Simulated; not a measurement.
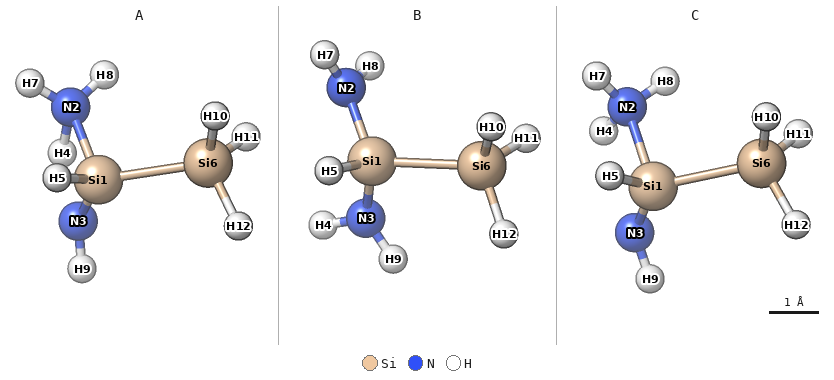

Three geometries of Si2N2H8: a saddle point and the two minima that it joins, in shuffled order. A ball-and-stick model, seen at a tilt. Sticks join atoms that are closer than about 1.2 times the sum of their covalent radii (a little more with hydrogen).

Stationary points at PBE0-D4/def2-TZVP, single-point energies with CCSD(T)/CBS, PBE-QIDH, wB97M-V (def2-TZVPP where no basis is named). The energies are electronic, without zero-point or thermal terms, and both ends are the minima reached downhill from the saddle, with any fragments still in contact. CCSD(T)/CBS stands for a frozen-core estimate: MP2 correlation extrapolated from def2-TZVPP and def2-QZVPP, CCSD(T) minus MP2 from the smaller set.

Q: Identify the saddle point and describe the reaction.

A: Frame A is the saddle point. From B over the saddle to C, a bond forms: N2–H4 (3.06 → 1.19 → 1.03 Å). A bond breaks: N3–H4 (1.01 → 1.47 → 2.22 Å). The saddle has one imaginary mode, 1148i cm⁻¹. With CCSD(T)/CBS the barrier is 217.0 kJ/mol from B and 24.8 kJ/mol from C, and C lies 192.2 kJ/mol above B. By Pauling bond orders of the changing bonds the saddle lies closer to C, the higher end, as Hammond's postulate suggests.

| level | barrier from B (kJ/mol) | barrier from C (kJ/mol) | C less B (kJ/mol) |
| --- | --- | --- | --- |
| CCSD(T)/CBS | 217.0 | 24.8 | 192.2 |
| PBE-QIDH | 217.7 | 19.3 | 198.3 |
| wB97M-V | 218.5 | 22.5 | 195.9 |

Cost: 9 of the runs behind this (inputs of 12 atoms) took 5.5 s to 2.2 min of wall time each (median 8.5 s), on 4 threads of Arm Neoverse V2. Among them: wB97M-V/def2-TZVPP (3 runs), 7.5 to 8.5 s each; PBE0-D4/def2-TZVP vibrational analysis (3 runs), 1.9 to 2.2 min each. This isn't a like-for-like benchmark. The hosts were shared, so the times are rough. The program was a development build.
